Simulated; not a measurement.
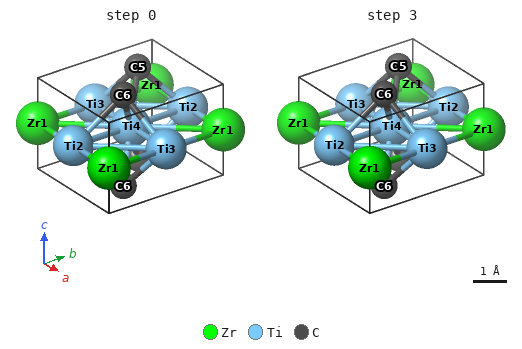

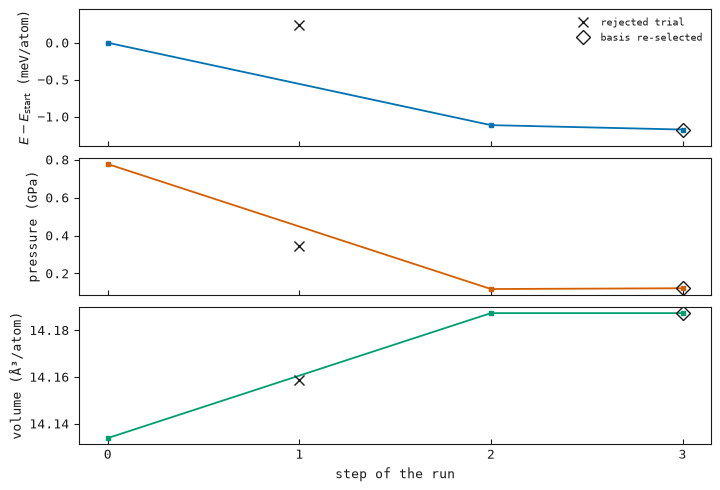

First and last geometry of a relaxation of solid ZrTi3C2 (a generated structure, set up in P6/mmm) (coarse preliminary run), with the history of the run. A ball-and-stick model of the cell of the calculation, seen slightly off an axis.

The calculation used DFT PBE, scalar-relativistic, plane waves, PAW.

The input:
```yaml
crystal:
  lattice:
    - [5.7995982028, 0.0, 0.0]
    - [-2.8997991014, 5.0225993753, 0.0]
    - [0.0, 0.0, 2.9112856769]
  atoms:
    - { symbol: Zr, position: [0.0, 0.0, 0.5] }
    - { symbol: Ti, position: [0.5, 0.0, 0.5] }
    - { symbol: Ti, position: [0.0, 0.5, 0.5] }
    - { symbol: Ti, position: [0.5, 0.5, 0.5] }
    - { symbol: C, position: [0.3333333333, 0.6666666667, 0.0] }
    - { symbol: C, position: [0.6666666667, 0.3333333333, 0.0] }
basis:
  ecutwfc: 420
kpoints:
  mp_grid: { grid: [3, 3, 6] }
hamiltonian:
  xc: pbe
scf:
  occupations: { method: gaussian, width: 0.1 }
  lower_state_search: "off"
output:
  forces: true
  stress: true
  eigenvalues: true
relax:
  adjacent_minimum: "off"
  f_tol: 0.04
  max_steps: 70
  cell: { stress_tol: 0.4 }
```

Launched with:
```bash
dft run input.yaml --threads 1 --pin off --max-ram 2560MiB --backend cpu --events-out ev --progress --plain --runs-dir out
```

### Did the run converge, and what did it change?

It converged. The energy falls by 1.2 meV per atom in 1 accepted move (3 points after the start). All forces vanish by symmetry, so only the cell relaxes. The pressure goes from 0.78 to 0.12 GPa. The line search rejected the trial step at point 1 of the run. At 1 point the geometry stayed and the basis and grid were re-selected for the new cell (energy shift of 0.1 meV per atom at most each time). No atom moves by more than 0.005 Å relative to the cell. The drawn cell changes as follows: a = b 5.800 → 5.788 Å (−0.2 %), c 2.911 → 2.934 Å (+0.8 %); the volume changes by +0.4 %. Near-neighbour distances that change, for instance: Zr1–Zr1 2.911 → 2.934 Å, Ti2–Ti2 2.911 → 2.934 Å, Ti2–Ti3 2.900 → 2.894 Å, Zr1–Ti2 2.900 → 2.894 Å. The space group stays P6/mmm (No. 191).

The PBE cell relaxation behind this (6 atoms in its input) needed 25 s of wall time on one thread of Intel Xeon at 2.5 GHz (Skylake/Cascade Lake), with a peak memory of 0.41 GiB. The host was shared, so the time is rough. The program was a development build.
